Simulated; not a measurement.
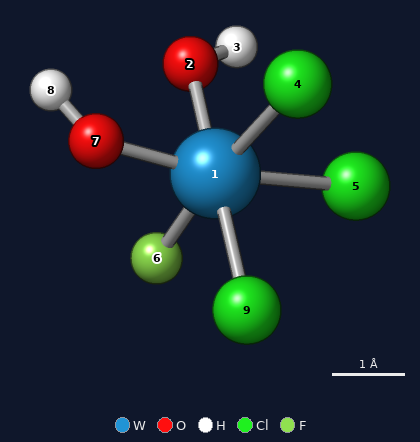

Fig. 1: The structure as given in the input (ball-and-stick view, seen at a tilt; atoms are numbered from 1 in the order of the input). Sticks mark near contacts.

# Molecular dynamics of WH₂Cl₃O₂F (part 1 of 2)

System: WH₂Cl₃O₂F.
Method: RKS revPBE-D4/def2-SVP.

It belongs to a series of runs on one base structure; here: dynamics from the start. Figures and captions count atoms from 1; the log counts them from 0 in places.

The input:
```yaml
crystal:
  periodic: [false, false, false]
  atoms:
    - { symbol: W, position_ang: [0.000152, -0.10846, -0.061661] }
    - { symbol: O, position_ang: [-0.177406, -0.264245, 1.852795] }
    - { symbol: H, position_ang: [-0.33229, 0.540944, 2.384493] }
    - { symbol: Cl, position_ang: [2.309512, 0.186384, 0.029565] }
    - { symbol: Cl, position_ang: [-0.311448, 2.181387, 0.351161] }
    - { symbol: F, position_ang: [-1.874237, -0.236085, -0.317843] }
    - { symbol: O, position_ang: [0.159702, -1.9725, 0.032813] }
    - { symbol: H, position_ang: [0.121149, -2.581457, 0.796143] }
    - { symbol: Cl, position_ang: [0.116968, 0.14553, -2.368066] }
basis:
  gaussian: { orbitals: def2-SVP }
hamiltonian:
  xc: revpbe
  dispersion: d4
md:
  timestep: 0.5
  n_steps: 150
  ensemble: nvt_nose_hoover
  temperature: 500.0
  initial_velocities: maxwell_boltzmann
  seed: 177172
  nose_hoover: { tau: 50.0, chain_length: 3 }
```

Hardware: 4 threads of Arm Neoverse V1, 24 GiB of memory available, shared host.

Launch command:
```bash
dft run input.yaml --threads 4 --pin off --max-ram 5120MiB --backend cpu --events-out ev --progress --plain --runs-dir out
```

Output:
```
Engine: dft, aarch64-unknown-linux-gnu
Functional definition: revPBE
  parameter kappa = 1.245
  parameter beta = 0.06672455060314922
  exchange = pbe_x(kappa = kappa, mu = beta*pi^2/3)
  correlation = pbe_c(beta = beta)
1442 factors; their error is unknown
mean field evaluation 1: about -46204.0255 eV, gradient 9.1e1 eV
mean field evaluation 2: about -45875.2284 eV, gradient 3.4e2 eV
mean field evaluation 4: about -46213.9391 eV, gradient 5.4e1 eV
mean field evaluation 8: about -46219.7348 eV, gradient 1.6e0 eV
mean field evaluation 16: about -46219.6578 eV, gradient 2.5e-3 eV
mean field -46219.65776594 eV, -1698.5410940891 hartree, gradient 5.6e-6 eV, S^2 0.000000; 0 other end points of the search recorded, 0 dependent functions left out
the calculation of the forces begins
reference -46219.65785551 eV, -1698.5410973808 hartree; 46, 46 occupied and 92, 92 virtual orbitals, 1442 factors
md step     0: t =     0.00 fs  T =   500.0 K  F+E_penalty+E_count = -46220.56142536 eV  E_kin = 0.452410 eV  conserved = -46220.10901537 eV  (37 SCF iters)
these checks for a lower state are left out or cut short: starts, cluster_reference, orbital_swaps, neighbouring_geometries, increment
1442 factors; their error is unknown
mean field -46219.64870728 eV, -1698.5407611895 hartree, gradient 1.3e-5 eV, S^2 0.000000; 0 other end points of the search recorded, 0 dependent functions left out
the calculation of the forces begins
reference -46219.64879687 eV, -1698.5407644818 hartree; 46, 46 occupied and 92, 92 virtual orbitals, 1442 factors
md step     1: t =     0.50 fs  T =   489.6 K  F+E_penalty+E_count = -46220.55194032 eV  E_kin = 0.443042 eV  conserved = -46220.10889860 eV  (35 SCF iters, 13 dispersion substeps)
[... from here on the SCF iterations and repeated set-up lines of each step are left out, up to the last step ...]
md step     2: t =     1.00 fs  T =   462.8 K  F+E_penalty+E_count = -46220.52695051 eV  E_kin = 0.418792 eV  conserved = -46220.10816142 eV  (35 SCF iters, 13 dispersion substeps)
md step     3: t =     1.50 fs  T =   432.4 K  F+E_penalty+E_count = -46220.49838967 eV  E_kin = 0.391247 eV  conserved = -46220.10715396 eV  (34 SCF iters, 13 dispersion substeps)
md step     4: t =     2.00 fs  T =   414.6 K  F+E_penalty+E_count = -46220.48174964 eV  E_kin = 0.375183 eV  conserved = -46220.10659517 eV  (34 SCF iters, 13 dispersion substeps)
md step     5: t =     2.50 fs  T =   418.4 K  F+E_penalty+E_count = -46220.48545083 eV  E_kin = 0.378565 eV  conserved = -46220.10694474 eV  (34 SCF iters, 13 dispersion substeps)
md step     6: t =     3.00 fs  T =   438.1 K  F+E_penalty+E_count = -46220.50424949 eV  E_kin = 0.396447 eV  conserved = -46220.10790525 eV  (34 SCF iters, 13 dispersion substeps)
md step     7: t =     3.50 fs  T =   458.5 K  F+E_penalty+E_count = -46220.52348183 eV  E_kin = 0.414888 eV  conserved = -46220.10875133 eV  (35 SCF iters, 13 dispersion substeps)
md step     8: t =     4.00 fs  T =   465.2 K  F+E_penalty+E_count = -46220.52967856 eV  E_kin = 0.420887 eV  conserved = -46220.10901369 eV  (34 SCF iters, 13 dispersion substeps)
md step     9: t =     4.50 fs  T =   452.5 K  F+E_penalty+E_count = -46220.51789449 eV  E_kin = 0.409475 eV  conserved = -46220.10871234 eV  (34 SCF iters, 13 dispersion substeps)
md step    10: t =     5.00 fs  T =   424.6 K  F+E_penalty+E_count = -46220.49194960 eV  E_kin = 0.384190 eV  conserved = -46220.10812694 eV  (34 SCF iters, 13 dispersion substeps)
md step    11: t =     5.50 fs  T =   390.5 K  F+E_penalty+E_count = -46220.46045369 eV  E_kin = 0.353366 eV  conserved = -46220.10753615 eV  (33 SCF iters, 13 dispersion substeps)
md step    12: t =     6.00 fs  T =   360.2 K  F+E_penalty+E_count = -46220.43248285 eV  E_kin = 0.325908 eV  conserved = -46220.10711285 eV  (33 SCF iters, 13 dispersion substeps)
md step    13: t =     6.50 fs  T =   340.8 K  F+E_penalty+E_count = -46220.41468918 eV  E_kin = 0.308392 eV  conserved = -46220.10693635 eV  (35 SCF iters, 13 dispersion substeps)
md step    14: t =     7.00 fs  T =   335.5 K  F+E_penalty+E_count = -46220.40987938 eV  E_kin = 0.303607 eV  conserved = -46220.10702864 eV  (35 SCF iters, 13 dispersion substeps)
md step    15: t =     7.50 fs  T =   342.7 K  F+E_penalty+E_count = -46220.41658540 eV  E_kin = 0.310104 eV  conserved = -46220.10737487 eV  (35 SCF iters, 13 dispersion substeps)
md step    16: t =     8.00 fs  T =   356.4 K  F+E_penalty+E_count = -46220.42934007 eV  E_kin = 0.322482 eV  conserved = -46220.10791367 eV  (35 SCF iters, 13 dispersion substeps)
md step    17: t =     8.50 fs  T =   367.5 K  F+E_penalty+E_count = -46220.43979091 eV  E_kin = 0.332529 eV  conserved = -46220.10850439 eV  (34 SCF iters, 13 dispersion substeps)
md step    18: t =     9.00 fs  T =   366.5 K  F+E_penalty+E_count = -46220.43908970 eV  E_kin = 0.331636 eV  conserved = -46220.10890335 eV  (34 SCF iters, 13 dispersion substeps)
md step    19: t =     9.50 fs  T =   347.7 K  F+E_penalty+E_count = -46220.42176518 eV  E_kin = 0.314615 eV  conserved = -46220.10881965 eV  (35 SCF iters, 13 dispersion substeps)
md step    20: t =    10.00 fs  T =   313.6 K  F+E_penalty+E_count = -46220.38999581 eV  E_kin = 0.283760 eV  conserved = -46220.10812743 eV  (35 SCF iters, 13 dispersion substeps)
md step    21: t =    10.50 fs  T =   276.3 K  F+E_penalty+E_count = -46220.35504636 eV  E_kin = 0.250023 eV  conserved = -46220.10713307 eV  (36 SCF iters, 13 dispersion substeps)
md step    22: t =    11.00 fs  T =   252.0 K  F+E_penalty+E_count = -46220.33224614 eV  E_kin = 0.228047 eV  conserved = -46220.10652644 eV  (34 SCF iters, 13 dispersion substeps)
md step    23: t =    11.50 fs  T =   250.3 K  F+E_penalty+E_count = -46220.33075284 eV  E_kin = 0.226511 eV  conserved = -46220.10679904 eV  (34 SCF iters, 13 dispersion substeps)
md step    24: t =    12.00 fs  T =   267.0 K  F+E_penalty+E_count = -46220.34648266 eV  E_kin = 0.241580 eV  conserved = -46220.10772032 eV  (35 SCF iters, 13 dispersion substeps)
md step    25: t =    12.50 fs  T =   287.3 K  F+E_penalty+E_count = -46220.36539380 eV  E_kin = 0.259924 eV  conserved = -46220.10858967 eV  (35 SCF iters, 13 dispersion substeps)
md step    26: t =    13.00 fs  T =   296.5 K  F+E_penalty+E_count = -46220.37369304 eV  E_kin = 0.268246 eV  conserved = -46220.10890979 eV  (35 SCF iters, 13 dispersion substeps)
md step    27: t =    13.50 fs  T =   288.1 K  F+E_penalty+E_count = -46220.36554717 eV  E_kin = 0.260715 eV  conserved = -46220.10866055 eV  (35 SCF iters, 13 dispersion substeps)
md step    28: t =    14.00 fs  T =   265.3 K  F+E_penalty+E_count = -46220.34391917 eV  E_kin = 0.240012 eV  conserved = -46220.10810325 eV  (35 SCF iters, 13 dispersion substeps)
md step    29: t =    14.50 fs  T =   236.5 K  F+E_penalty+E_count = -46220.31691319 eV  E_kin = 0.213949 eV  conserved = -46220.10751669 eV  (35 SCF iters, 13 dispersion substeps)
md step    30: t =    15.00 fs  T =   211.4 K  F+E_penalty+E_count = -46220.29348504 eV  E_kin = 0.191297 eV  conserved = -46220.10708113 eV  (35 SCF iters, 13 dispersion substeps)
md step    31: t =    15.50 fs  T =   197.6 K  F+E_penalty+E_count = -46220.28046150 eV  E_kin = 0.178806 eV  conserved = -46220.10688123 eV  (35 SCF iters, 13 dispersion substeps)
md step    32: t =    16.00 fs  T =   198.6 K  F+E_penalty+E_count = -46220.28102626 eV  E_kin = 0.179654 eV  conserved = -46220.10694278 eV  (34 SCF iters, 13 dispersion substeps)
md step    33: t =    16.50 fs  T =   213.2 K  F+E_penalty+E_count = -46220.29421264 eV  E_kin = 0.192910 eV  conserved = -46220.10725589 eV  (35 SCF iters, 13 dispersion substeps)
md step    34: t =    17.00 fs  T =   236.2 K  F+E_penalty+E_count = -46220.31507713 eV  E_kin = 0.213703 eV  conserved = -46220.10776958 eV  (35 SCF iters, 13 dispersion substeps)
md step    35: t =    17.50 fs  T =   258.8 K  F+E_penalty+E_count = -46220.33562406 eV  E_kin = 0.234169 eV  conserved = -46220.10836258 eV  (35 SCF iters, 13 dispersion substeps)
md step    36: t =    18.00 fs  T =   271.4 K  F+E_penalty+E_count = -46220.34688490 eV  E_kin = 0.245552 eV  conserved = -46220.10881382 eV  (35 SCF iters, 13 dispersion substeps)
md step    37: t =    18.50 fs  T =   267.1 K  F+E_penalty+E_count = -46220.34246682 eV  E_kin = 0.241718 eV  conserved = -46220.10883730 eV  (35 SCF iters, 13 dispersion substeps)
md step    38: t =    19.00 fs  T =   246.8 K  F+E_penalty+E_count = -46220.32283381 eV  E_kin = 0.223267 eV  conserved = -46220.10825867 eV  (34 SCF iters, 13 dispersion substeps)
md step    39: t =    19.50 fs  T =   220.5 K  F+E_penalty+E_count = -46220.29753914 eV  E_kin = 0.199513 eV  conserved = -46220.10728932 eV  (34 SCF iters, 13 dispersion substeps)
md step    40: t =    20.00 fs  T =   204.3 K  F+E_penalty+E_count = -46220.28160298 eV  E_kin = 0.184841 eV  conserved = -46220.10656852 eV  (34 SCF iters, 13 dispersion substeps)
md step    41: t =    20.50 fs  T =   209.6 K  F+E_penalty+E_count = -46220.28593283 eV  E_kin = 0.189620 eV  conserved = -46220.10667367 eV  (34 SCF iters, 13 dispersion substeps)
md step    42: t =    21.00 fs  T =   234.8 K  F+E_penalty+E_count = -46220.30897452 eV  E_kin = 0.212434 eV  conserved = -46220.10752161 eV  (36 SCF iters, 13 dispersion substeps)
md step    43: t =    21.50 fs  T =   266.5 K  F+E_penalty+E_count = -46220.33786391 eV  E_kin = 0.241114 eV  conserved = -46220.10845725 eV  (35 SCF iters, 13 dispersion substeps)
md step    44: t =    22.00 fs  T =   289.0 K  F+E_penalty+E_count = -46220.35789698 eV  E_kin = 0.261529 eV  conserved = -46220.10890677 eV  (34 SCF iters, 13 dispersion substeps)
md step    45: t =    22.50 fs  T =   293.9 K  F+E_penalty+E_count = -46220.36126620 eV  E_kin = 0.265942 eV  conserved = -46220.10876167 eV  (35 SCF iters, 13 dispersion substeps)
md step    46: t =    23.00 fs  T =   282.2 K  F+E_penalty+E_count = -46220.34923022 eV  E_kin = 0.255332 eV  conserved = -46220.10824879 eV  (34 SCF iters, 13 dispersion substeps)
md step    47: t =    23.50 fs  T =   261.6 K  F+E_penalty+E_count = -46220.32907274 eV  E_kin = 0.236656 eV  conserved = -46220.10765510 eV  (35 SCF iters, 13 dispersion substeps)
md step    48: t =    24.00 fs  T =   241.7 K  F+E_penalty+E_count = -46220.30976609 eV  E_kin = 0.218670 eV  conserved = -46220.10718018 eV  (34 SCF iters, 13 dispersion substeps)
md step    49: t =    24.50 fs  T =   230.6 K  F+E_penalty+E_count = -46220.29871571 eV  E_kin = 0.208697 eV  conserved = -46220.10692336 eV  (34 SCF iters, 13 dispersion substeps)
md step    50: t =    25.00 fs  T =   233.0 K  F+E_penalty+E_count = -46220.30000559 eV  E_kin = 0.210821 eV  conserved = -46220.10691930 eV  (34 SCF iters, 13 dispersion substeps)
md step    51: t =    25.50 fs  T =   248.9 K  F+E_penalty+E_count = -46220.31372473 eV  E_kin = 0.225185 eV  conserved = -46220.10716578 eV  (34 SCF iters, 13 dispersion substeps)
md step    52: t =    26.00 fs  T =   274.1 K  F+E_penalty+E_count = -46220.33597429 eV  E_kin = 0.247967 eV  conserved = -46220.10762764 eV  (34 SCF iters, 13 dispersion substeps)
md step    53: t =    26.50 fs  T =   300.7 K  F+E_penalty+E_count = -46220.35950982 eV  E_kin = 0.272039 eV  conserved = -46220.10821264 eV  (34 SCF iters, 13 dispersion substeps)
md step    54: t =    27.00 fs  T =   319.0 K  F+E_penalty+E_count = -46220.37536089 eV  E_kin = 0.288605 eV  conserved = -46220.10873463 eV  (35 SCF iters, 13 dispersion substeps)
md step    55: t =    27.50 fs  T =   320.8 K  F+E_penalty+E_count = -46220.37588041 eV  E_kin = 0.290245 eV  conserved = -46220.10891833 eV  (35 SCF iters, 13 dispersion substeps)
md step    56: t =    28.00 fs  T =   304.0 K  F+E_penalty+E_count = -46220.35898519 eV  E_kin = 0.275046 eV  conserved = -46220.10852116 eV  (35 SCF iters, 13 dispersion substeps)
md step    57: t =    28.50 fs  T =   276.0 K  F+E_penalty+E_count = -46220.33152968 eV  E_kin = 0.249740 eV  conserved = -46220.10760351 eV  (34 SCF iters, 13 dispersion substeps)
md step    58: t =    29.00 fs  T =   252.2 K  F+E_penalty+E_count = -46220.30791413 eV  E_kin = 0.228177 eV  conserved = -46220.10670064 eV  (35 SCF iters, 13 dispersion substeps)
md step    59: t =    29.50 fs  T =   247.0 K  F+E_penalty+E_count = -46220.30187890 eV  E_kin = 0.223452 eV  conserved = -46220.10650291 eV  (34 SCF iters, 13 dispersion substeps)
md step    60: t =    30.00 fs  T =   263.6 K  F+E_penalty+E_count = -46220.31644396 eV  E_kin = 0.238508 eV  conserved = -46220.10717915 eV  (35 SCF iters, 13 dispersion substeps)
md step    61: t =    30.50 fs  T =   291.5 K  F+E_penalty+E_count = -46220.34144042 eV  E_kin = 0.263796 eV  conserved = -46220.10818568 eV  (35 SCF iters, 13 dispersion substeps)
md step    62: t =    31.00 fs  T =   314.3 K  F+E_penalty+E_count = -46220.36127876 eV  E_kin = 0.284430 eV  conserved = -46220.10883623 eV  (35 SCF iters, 13 dispersion substeps)
md step    63: t =    31.50 fs  T =   320.3 K  F+E_penalty+E_count = -46220.36516494 eV  E_kin = 0.289834 eV  conserved = -46220.10886090 eV  (36 SCF iters, 13 dispersion substeps)
md step    64: t =    32.00 fs  T =   307.6 K  F+E_penalty+E_count = -46220.35164833 eV  E_kin = 0.278317 eV  conserved = -46220.10841472 eV  (34 SCF iters, 13 dispersion substeps)
md step    65: t =    32.50 fs  T =   282.4 K  F+E_penalty+E_count = -46220.32679202 eV  E_kin = 0.255566 eV  conserved = -46220.10779708 eV  (35 SCF iters, 13 dispersion substeps)
md step    66: t =    33.00 fs  T =   254.7 K  F+E_penalty+E_count = -46220.29978391 eV  E_kin = 0.230490 eV  conserved = -46220.10724641 eV  (35 SCF iters, 13 dispersion substeps)
md step    67: t =    33.50 fs  T =   233.7 K  F+E_penalty+E_count = -46220.27913873 eV  E_kin = 0.211480 eV  conserved = -46220.10689340 eV  (34 SCF iters, 13 dispersion substeps)
md step    68: t =    34.00 fs  T =   225.6 K  F+E_penalty+E_count = -46220.27044626 eV  E_kin = 0.204125 eV  conserved = -46220.10679036 eV  (34 SCF iters, 13 dispersion substeps)
md step    69: t =    34.50 fs  T =   232.3 K  F+E_penalty+E_count = -46220.27537476 eV  E_kin = 0.210154 eV  conserved = -46220.10694756 eV  (33 SCF iters, 13 dispersion substeps)
md step    70: t =    35.00 fs  T =   251.1 K  F+E_penalty+E_count = -46220.29143635 eV  E_kin = 0.227173 eV  conserved = -46220.10734641 eV  (34 SCF iters, 13 dispersion substeps)
md step    71: t =    35.50 fs  T =   275.2 K  F+E_penalty+E_count = -46220.31233016 eV  E_kin = 0.248997 eV  conserved = -46220.10792261 eV  (35 SCF iters, 13 dispersion substeps)
md step    72: t =    36.00 fs  T =   294.9 K  F+E_penalty+E_count = -46220.32911520 eV  E_kin = 0.266843 eV  conserved = -46220.10852397 eV  (35 SCF iters, 13 dispersion substeps)
md step    73: t =    36.50 fs  T =   300.5 K  F+E_penalty+E_count = -46220.33277024 eV  E_kin = 0.271900 eV  conserved = -46220.10888707 eV  (33 SCF iters, 13 dispersion substeps)
md step    74: t =    37.00 fs  T =   286.7 K  F+E_penalty+E_count = -46220.31836531 eV  E_kin = 0.259445 eV  conserved = -46220.10870554 eV  (34 SCF iters, 13 dispersion substeps)
md step    75: t =    37.50 fs  T =   257.6 K  F+E_penalty+E_count = -46220.28953994 eV  E_kin = 0.233113 eV  conserved = -46220.10787847 eV  (34 SCF iters, 13 dispersion substeps)
md step    76: t =    38.00 fs  T =   227.3 K  F+E_penalty+E_count = -46220.25952115 eV  E_kin = 0.205681 eV  conserved = -46220.10680299 eV  (35 SCF iters, 13 dispersion substeps)
md step    77: t =    38.50 fs  T =   213.2 K  F+E_penalty+E_count = -46220.24478317 eV  E_kin = 0.192885 eV  conserved = -46220.10625978 eV  (34 SCF iters, 13 dispersion substeps)
md step    78: t =    39.00 fs  T =   223.9 K  F+E_penalty+E_count = -46220.25354456 eV  E_kin = 0.202610 eV  conserved = -46220.10671085 eV  (34 SCF iters, 13 dispersion substeps)
md step    79: t =    39.50 fs  T =   252.7 K  F+E_penalty+E_count = -46220.27909640 eV  E_kin = 0.228663 eV  conserved = -46220.10778214 eV  (34 SCF iters, 13 dispersion substeps)
md step    80: t =    40.00 fs  T =   282.4 K  F+E_penalty+E_count = -46220.30505401 eV  E_kin = 0.255525 eV  conserved = -46220.10867228 eV  (35 SCF iters, 13 dispersion substeps)
md step    81: t =    40.50 fs  T =   297.6 K  F+E_penalty+E_count = -46220.31705011 eV  E_kin = 0.269261 eV  conserved = -46220.10890531 eV  (34 SCF iters, 13 dispersion substeps)
md step    82: t =    41.00 fs  T =   292.8 K  F+E_penalty+E_count = -46220.31028013 eV  E_kin = 0.264893 eV  conserved = -46220.10853878 eV  (35 SCF iters, 13 dispersion substeps)
md step    83: t =    41.50 fs  T =   272.5 K  F+E_penalty+E_count = -46220.28929286 eV  E_kin = 0.246529 eV  conserved = -46220.10789049 eV  (35 SCF iters, 13 dispersion substeps)
md step    84: t =    42.00 fs  T =   246.7 K  F+E_penalty+E_count = -46220.26350250 eV  E_kin = 0.223213 eV  conserved = -46220.10725566 eV  (36 SCF iters, 13 dispersion substeps)
md step    85: t =    42.50 fs  T =   226.0 K  F+E_penalty+E_count = -46220.24260227 eV  E_kin = 0.204459 eV  conserved = -46220.10680908 eV  (34 SCF iters, 13 dispersion substeps)
md step    86: t =    43.00 fs  T =   218.0 K  F+E_penalty+E_count = -46220.23361497 eV  E_kin = 0.197276 eV  conserved = -46220.10662627 eV  (34 SCF iters, 13 dispersion substeps)
md step    87: t =    43.50 fs  T =   226.2 K  F+E_penalty+E_count = -46220.23948587 eV  E_kin = 0.204693 eV  conserved = -46220.10672801 eV  (33 SCF iters, 13 dispersion substeps)
md step    88: t =    44.00 fs  T =   248.9 K  F+E_penalty+E_count = -46220.25863200 eV  E_kin = 0.225251 eV  conserved = -46220.10710425 eV  (35 SCF iters, 13 dispersion substeps)
md step    89: t =    44.50 fs  T =   279.8 K  F+E_penalty+E_count = -46220.28511357 eV  E_kin = 0.253150 eV  conserved = -46220.10770246 eV  (35 SCF iters, 13 dispersion substeps)
md step    90: t =    45.00 fs  T =   308.6 K  F+E_penalty+E_count = -46220.30959592 eV  E_kin = 0.279217 eV  conserved = -46220.10838700 eV  (34 SCF iters, 13 dispersion substeps)
md step    91: t =    45.50 fs  T =   324.1 K  F+E_penalty+E_count = -46220.32169827 eV  E_kin = 0.293276 eV  conserved = -46220.10889289 eV  (34 SCF iters, 13 dispersion substeps)
md step    92: t =    46.00 fs  T =   318.7 K  F+E_penalty+E_count = -46220.31425916 eV  E_kin = 0.288390 eV  conserved = -46220.10886398 eV  (34 SCF iters, 13 dispersion substeps)
md step    93: t =    46.50 fs  T =   294.0 K  F+E_penalty+E_count = -46220.28866779 eV  E_kin = 0.266000 eV  conserved = -46220.10808806 eV  (33 SCF iters, 13 dispersion substeps)
md step    94: t =    47.00 fs  T =   263.4 K  F+E_penalty+E_count = -46220.25755013 eV  E_kin = 0.238325 eV  conserved = -46220.10687254 eV  (33 SCF iters, 13 dispersion substeps)
md step    95: t =    47.50 fs  T =   246.7 K  F+E_penalty+E_count = -46220.23961838 eV  E_kin = 0.223250 eV  conserved = -46220.10607457 eV  (34 SCF iters, 13 dispersion substeps)
md step    96: t =    48.00 fs  T =   256.7 K  F+E_penalty+E_count = -46220.24693009 eV  E_kin = 0.232310 eV  conserved = -46220.10637863 eV  (35 SCF iters, 13 dispersion substeps)
md step    97: t =    48.50 fs  T =   289.0 K  F+E_penalty+E_count = -46220.27500618 eV  E_kin = 0.261482 eV  conserved = -46220.10752828 eV  (35 SCF iters, 13 dispersion substeps)
md step    98: t =    49.00 fs  T =   325.2 K  F+E_penalty+E_count = -46220.30634672 eV  E_kin = 0.294286 eV  conserved = -46220.10861172 eV  (35 SCF iters, 13 dispersion substeps)
md step    99: t =    49.50 fs  T =   347.0 K  F+E_penalty+E_count = -46220.32358788 eV  E_kin = 0.313957 eV  conserved = -46220.10898520 eV  (35 SCF iters, 13 dispersion substeps)
md step   100: t =    50.00 fs  T =   346.1 K  F+E_penalty+E_count = -46220.31951169 eV  E_kin = 0.313124 eV  conserved = -46220.10864486 eV  (35 SCF iters, 13 dispersion substeps)
md step   101: t =    50.50 fs  T =   326.1 K  F+E_penalty+E_count = -46220.29792858 eV  E_kin = 0.295072 eV  conserved = -46220.10794062 eV  (34 SCF iters, 13 dispersion substeps)
md step   102: t =    51.00 fs  T =   297.7 K  F+E_penalty+E_count = -46220.26885558 eV  E_kin = 0.269353 eV  conserved = -46220.10722134 eV  (35 SCF iters, 13 dispersion substeps)
md step   103: t =    51.50 fs  T =   272.5 K  F+E_penalty+E_count = -46220.24316430 eV  E_kin = 0.246607 eV  conserved = -46220.10669672 eV  (35 SCF iters, 13 dispersion substeps)
md step   104: t =    52.00 fs  T =   259.7 K  F+E_penalty+E_count = -46220.22906609 eV  E_kin = 0.235022 eV  conserved = -46220.10645622 eV  (34 SCF iters, 13 dispersion substeps)
```

The revPBE-D4/def2-SVP dynamics run behind this (9 atoms in its input) took 5.9 min of wall time on 4 threads of Arm Neoverse V1. The machine was shared, and the program was a development build.
